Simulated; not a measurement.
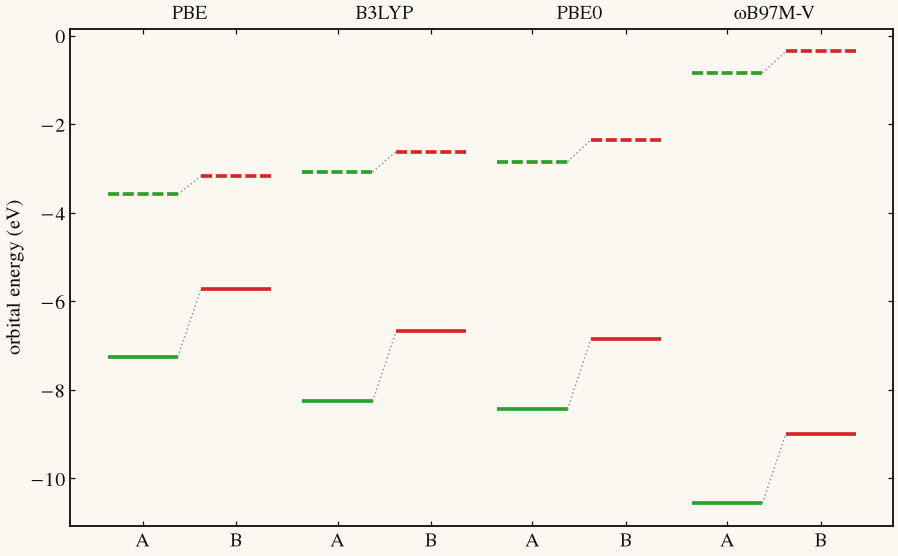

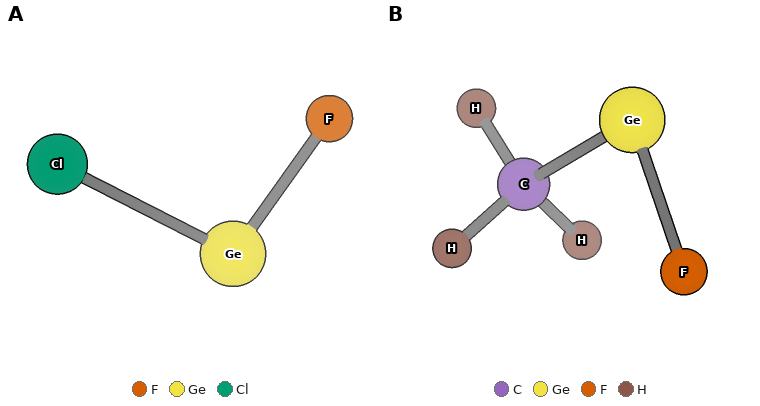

One change: A, GeClF (SMILES [F][Ge][Cl]), becomes B, CH₃FGe (SMILES [CH3][Ge][F]). Cl on Ge is replaced by CH₃. HOMO (solid) and LUMO (dashed) computed in def2-TZVPP at PBE0-D4/def2-TZVP geometries, both minima by their frequencies, gas phase.

> What does the change do to HOMO and LUMO?

PBE: the HOMO rises by 1.53 eV, the LUMO rises by 0.42 eV, and the separation goes from 3.67 to 2.56 eV. B3LYP: the HOMO rises by 1.58 eV, the LUMO rises by 0.46 eV, and the separation goes from 5.18 to 4.06 eV. PBE0: the HOMO rises by 1.59 eV, the LUMO rises by 0.49 eV, and the separation goes from 5.59 to 4.50 eV. ωB97M-V: the HOMO rises by 1.57 eV, the LUMO rises by 0.49 eV, and the separation goes from 9.72 to 8.63 eV.

> Do the functionals agree on the effect?

They agree on the direction for both levels; the HOMO shift lies between 1.53 and 1.59 eV and the LUMO shift between 0.42 and 0.49 eV, while the separations themselves differ by up to 6.1 eV between functionals.
